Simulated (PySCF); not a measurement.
Ge₂O₂: single-point calculation

Ge₂O₂, computed with RKS-based PBE0, Ge def2-TZVP, O def2-TZVP; non-relativistic Hamiltonian; density fitting (PySCF 2.14.0).

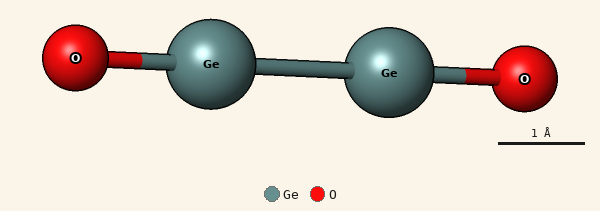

**Figure 1.** The structure as given in the input (ball-and-stick view, seen at an oblique angle). Sticks mark near contacts. Bond lengths as drawn: Ge–Ge 2.42 Å and Ge–O 1.84 Å.

**Key numbers**

| quantity | value |
| --- | --- |
| outcome | converged |
| SCF energy | −4303.684369 hartree |
| hardware | 4 threads of Arm Neoverse V2, 24 GiB of memory available, shared host |
| wall time | 22 s (CPU time 76 s) |
| peak memory | 0.64 GiB |

**The input**
```python
from pyscf import gto, scf, dft
mol = gto.M(atom='''
Ge     0.000000     0.000000     1.210000
Ge     0.000000     0.000000    -1.210000
O      0.000000     0.000000     3.050000
O      0.000000     0.000000    -3.050000''',
    basis={'Ge': 'def2-TZVP', 'O': 'def2-TZVP'},
    charge=0, spin=0)
mf = dft.RKS(mol, xc='PBE0')
mf.grids.atom_grid = (50, 194)
aux = {'Ge': 'def2-universal-JKFIT', 'O': 'def2-universal-JKFIT'}
mf = mf.density_fit(auxbasis=aux)
mf.conv_tol = 1e-08
mf.diis_space = 10
mf.max_cycle = 60
mf.init_guess = 'minao'
mf.verbose = 4
mf.kernel()
```

The script is an equivalent of the set-up of the self-consistent field. The run itself was carried out by a driver, which started from the orbitals of the step before it where there was one and computed the further properties.

Launch command:
```bash
OMP_NUM_THREADS=4 python axn.py task.json out
```

**The program's output**
```
init E= -4302.41060547127
  HOMO = -0.244286427274709  LUMO = -0.157777454018415  gap/eV = 2.35403
cycle= 1 E= -4302.8084582691  delta_E= -0.398  |g|= 1.95  |ddm|= 2.35
  HOMO = -0.0325638210026241  LUMO = -0.0306596812159635  gap/eV = 0.05181
cycle= 2 E= -4288.22452001018  delta_E= 14.6  |g|= 5.66  |ddm|= 8.74
  HOMO = -0.234590007156811  LUMO = -0.143887751230332  gap/eV = 2.46813
cycle= 3 E= -4303.49927726893  delta_E= -15.3  |g|= 0.754  |ddm|= 8.24
  HOMO = -0.223679103488283  LUMO = -0.177358815834434  gap/eV = 1.26044
cycle= 4 E= -4302.96575397219  delta_E= 0.534  |g|= 1.76  |ddm|= 1.49
  HOMO = -0.250938677139748  LUMO = -0.186729650069223  gap/eV = 1.74722
cycle= 5 E= -4303.55591170727  delta_E= -0.59  |g|= 0.736  |ddm|=  0.5
  HOMO = -0.24925457617482  LUMO = -0.173820333583673  gap/eV = 2.05267
cycle= 6 E= -4303.67144577421  delta_E= -0.116  |g|= 0.245  |ddm|= 0.311
  HOMO = -0.257381369813281  LUMO = -0.177694842965401  gap/eV = 2.16838
cycle= 7 E= -4303.68410390328  delta_E= -0.0127  |g|= 0.0316  |ddm|=  0.1
  HOMO = -0.256783815794236  LUMO = -0.176270129866476  gap/eV = 2.19089
cycle= 8 E= -4303.68436884379  delta_E= -0.000265  |g|= 0.00119  |ddm|= 0.0217
  HOMO = -0.256792100484674  LUMO = -0.176244504935726  gap/eV = 2.19181
cycle= 9 E= -4303.68436879121  delta_E= 5.26e-08  |g|= 0.00131  |ddm|= 0.00214
  HOMO = -0.256806828480812  LUMO = -0.176274129401234  gap/eV = 2.19141
cycle= 10 E= -4303.68436918398  delta_E= -3.93e-07  |g|= 0.000313  |ddm|= 0.000761
  HOMO = -0.256796908596513  LUMO = -0.176271692159693  gap/eV = 2.19120
cycle= 11 E= -4303.6843692065  delta_E= -2.25e-08  |g|= 1.47e-05  |ddm|= 0.000171
  HOMO = -0.256796919606714  LUMO = -0.176272061800866  gap/eV = 2.19119
cycle= 12 E= -4303.68436920654  delta_E= -4.55e-11  |g|= 2.25e-06  |ddm|= 9.93e-06
  HOMO = -0.256796944567917  LUMO = -0.176272010177403  gap/eV = 2.19120
```

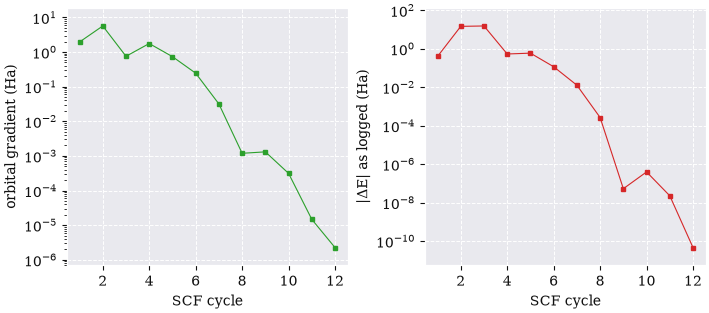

**Figure 2.** Convergence of the self-consistent field: orbital gradient and size of the energy change against the SCF cycle. The residual falls unevenly and jumps up by a factor of two or more 2 times on the way down.

```
Extra cycle  E= -4303.68436920651  delta_E= 3.09e-11  |g|= 1.19e-05  |ddm|= 7.64e-06
converged SCF energy = -4303.68436920651
```
